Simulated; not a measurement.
# Bond angles in Li₈Ca₄NiSi₃₄O₇₇ glass

A Li₈Ca₄NiSi₃₄O₇₇ glass at 2.53 g/cm³. 124 atoms were melted at 4000 K with the pair potential of Pedone and co-workers (2006) and cooled to 300 K at 10 K/ps. After that the atoms were relaxed with PBE in the fixed cell.

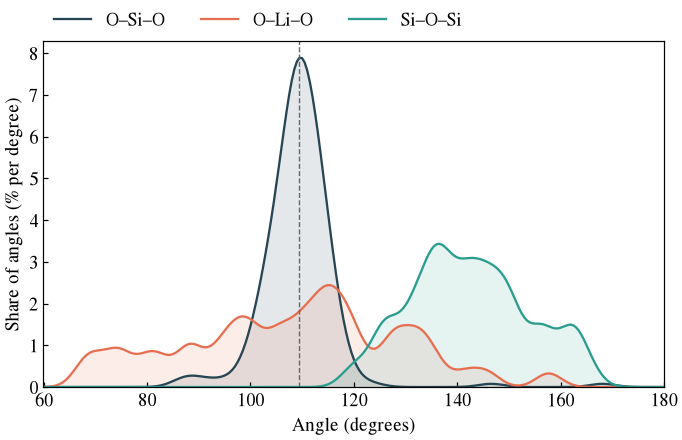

The O–Si–O angles average 109.3° with a standard deviation of 7.2°; 33 of the 34 Si atoms have four neighbours, and a regular tetrahedron has 109.5° (dashed). The O–Li–O angles average 108.1° with a standard deviation of 20.9°; 6 of the 8 Li atoms have four neighbours, 1 three and 1 five, counted to 2.6 Å. The Si–O–Si angles average 142.4° with a standard deviation of 11.4°. The curves are smoothed by 2.5°.

Unless a measurement is named, the values are calculated.

Cost of the run (relaxation of atoms, PBE, spin-polarised, Li8Ca4Si34NiO77, 124 atoms, k-mesh 1×1×1, cutoff 420 eV): 9.9 min of wall time on 4 threads of Arm Neoverse V1, shared host.
